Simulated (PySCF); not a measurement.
# C8H14Al2: what the fields show

The calculation's input:

```
{"job": {"kind": "nmr", "xc": "PBE0", "basis": {"default": "pcSseg-1", "Al": "pcSseg-2"}}, "charge": 0, "multiplicity": 1}
Al    -0.541405    -0.317047    -1.272008
C     -0.871753     1.220660    -2.437326
C     -0.854555    -2.207443    -1.670229
C     -1.430465     0.103437     0.576028
C     -2.572399     0.187278     1.017539
Al     0.533246     0.309721     1.280240
C      0.877795    -1.189441     2.491111
C      0.827651     2.216231     1.613959
C      1.423717    -0.143939    -0.556447
C      2.551433    -0.251812    -1.028048
H     -1.940058     1.301636    -2.698761
H     -0.577223     2.163972    -1.950076
H     -0.302652     1.140533    -3.378485
H     -0.569285    -2.853355    -0.824561
H     -1.919379    -2.395759    -1.887619
H     -0.272163    -2.531181    -2.548892
H     -3.574114     0.261693     1.407769
H      0.603937    -2.151823     2.030102
H      1.944862    -1.242477     2.764804
H      0.298845    -1.089788     3.424350
H      1.890619     2.425731     1.820723
H      0.243506     2.563871     2.482322
H      0.530931     2.827202     0.746568
H      3.541218    -0.348419    -1.443081
```

Command:

```sh
OMP_NUM_THREADS=2 python probes_run.py task.json out
```

Geometry: PBE0-D3(BJ)/def2-SVP.

Method: PBE0/pcSseg-1 Al:pcSseg-2, SCF density, gas phase, non-relativistic (PySCF).

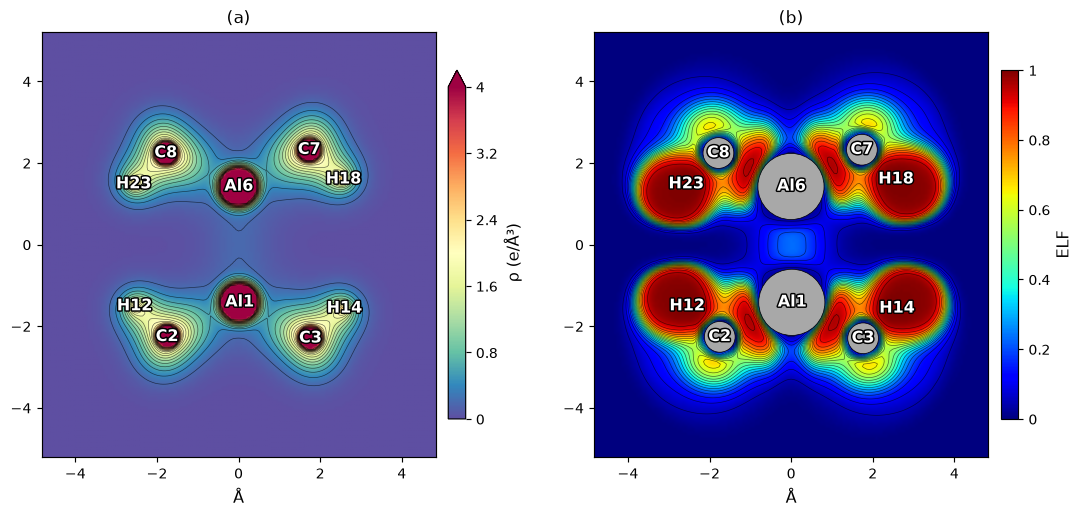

Figure 1. (a) electron density; (b) electron localisation function on the plane of atoms C7, Al6 and C8. Grey discs cover the atomic cores in the ELF map.

What does the map show?

Atoms in the plane: Al, C and H.
C–Al (1.96 Å): the density is about 0.74 e/Å³ at the midpoint; the ELF peaks at about 0.95 between the atoms: a polar covalent bond.
C–H (1.10 Å): ρ is about 1.9 e/Å³ halfway; the ELF climbs to about 1 towards the hydrogen, as it does in any bond to H: a covalent bond by its length.

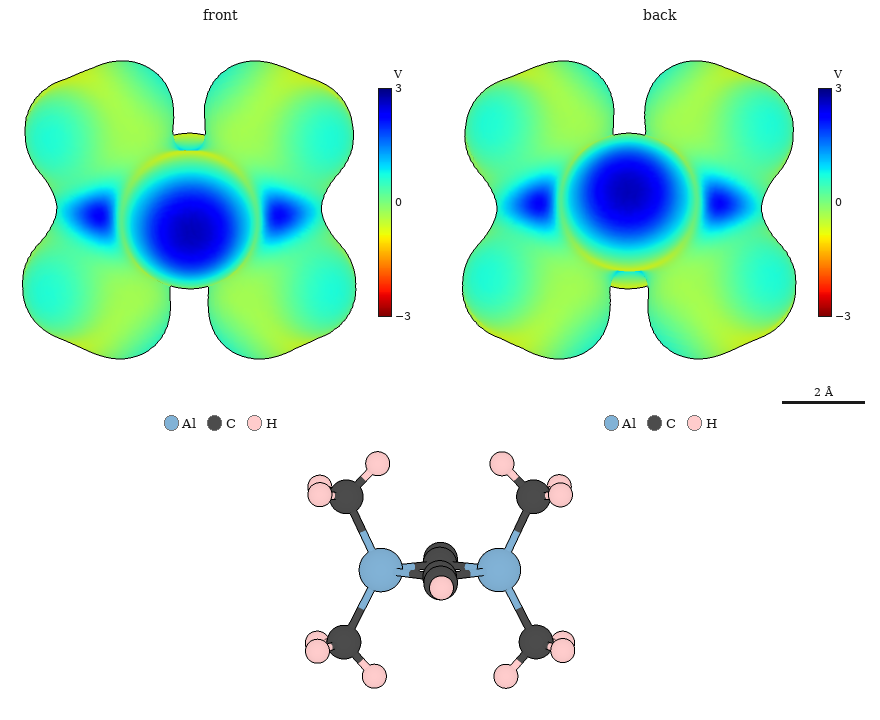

Figure 2. The electrostatic potential painted on the density surface at 0.004 e/bohr³, seen from the front and from behind; red is negative and blue positive. The bare structure is drawn below in the same view.

Where is the surface potential most negative and most positive?

The most negative region (about −0.7 V) lies over the C atoms, the most positive (about +2.6 V) over H17 and H24.

What dipole moment does the calculation give?

Its dipole moment is 0.07 D.

Time and hardware: the PBE0/pcSseg-1 Al:pcSseg-2 NMR shielding run behind this (24 atoms in its input) took 47 s of wall time on 2 threads of Intel Xeon 6975P-C, with a peak memory of 2.3 GiB. The host was shared, so the time is rough.
